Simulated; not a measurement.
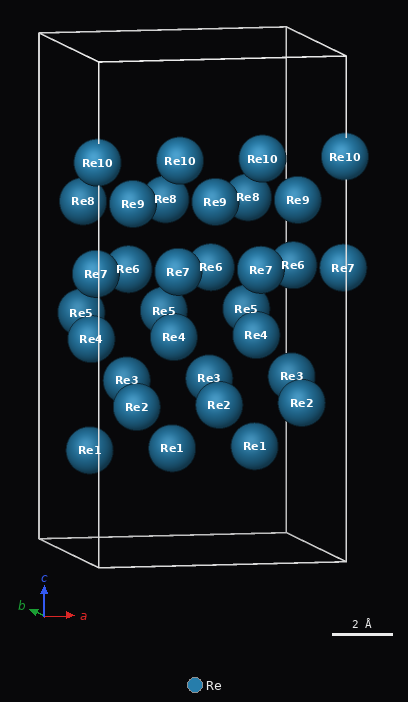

Fig. 1: The input geometry (spheres-only view of the 3 × 1 repeat of the cell, with the vacuum cut short, seen slightly off an axis; atoms are numbered from 1 in the order of the input).

Re (charge −1): single-point calculation

The run: single-point calculation of Re (slab, 10 atoms in the cell, total charge −1). Method and program: DFT, PBEsol, plane waves, PAW.

**Input file**
```yaml
crystal:
  lattice:
    - [2.7748915361, 0.0, 0.0]
    - [-1.3874457681, 5.087479825, 0.0]
    - [0.0, 0.0, 25.2376202054]
  atoms:
    - { symbol: Re, position: [0.2458592788, 0.4917185577, 0.2971754048] }
    - { symbol: Re, position: [0.5888279549, 0.1776559097, 0.3671149204] }
    - { symbol: Re, position: [0.8574216901, 0.7148433802, 0.3811028235] }
    - { symbol: Re, position: [0.2003903661, 0.4007807322, 0.4510423391] }
    - { symbol: Re, position: [0.4689841013, 0.9379682026, 0.4650302422] }
    - { symbol: Re, position: [0.8119527774, 0.6239055547, 0.5349697578] }
    - { symbol: Re, position: [0.0805465126, 0.1610930251, 0.5489576609] }
    - { symbol: Re, position: [0.4235151886, 0.8470303772, 0.6188971765] }
    - { symbol: Re, position: [0.6921089238, 0.3842178476, 0.6328850796] }
    - { symbol: Re, position: [0.0350775998, 0.0701551997, 0.7028245952] }
kpoints:
  mp_grid: { grid: [13, 7, 1] }
hamiltonian:
  xc: pbesol
scf:
  occupations: { method: gaussian, width: 0.1 }
output:
  forces: true
  eigenvalues: true
efield:
  axis: 3
  dipole_correction: true
  ramp_width: 0.04
total_charge: -1
```

Hardware: 4 threads of Intel Xeon (Sapphire Rapids), 16 GiB of memory available, shared host.

Command:
```bash
dft run input.yaml --threads 4 --pin off --max-ram 10240MiB --backend cpu --events-out ev --progress --plain --runs-dir out
```

**The program's output**
```
Error: efield: with total_charge ≠ 0 without external_charges — the saw-weighted dipole of a charged cell depends on the ramp position (the isolated-slab reference a dipole correction restores does not exist for a charged slab), so the field energy is ill-defined under the jellium convention; neutralise the cell or drop the efield: block, which crystal.periodic lets a charged slab do
```

**Outcome**

| quantity | value |
| --- | --- |
| outcome | refused by the program |

**Diagnosis**

Settings chosen away from the usual ones: total_charge set to -1; hamiltonian.xc set to pbesol (from pbe); basis.ecutwfc removed. The program refused the input: “efield: with total_charge ≠ 0 without external_charges — the saw-weighted dipole of a charged cell depends on the ramp position (the isolated-slab reference a dipole correction restores does not exist for a charged slab), so the field energy is ill-defined under the jellium convention …”

Run time: the run behind this (10 atoms in its input) lasted 0.03 s of wall time on 4 threads of Intel Xeon Platinum 8488C (Sapphire Rapids). The machine was shared, and the program was a development build.
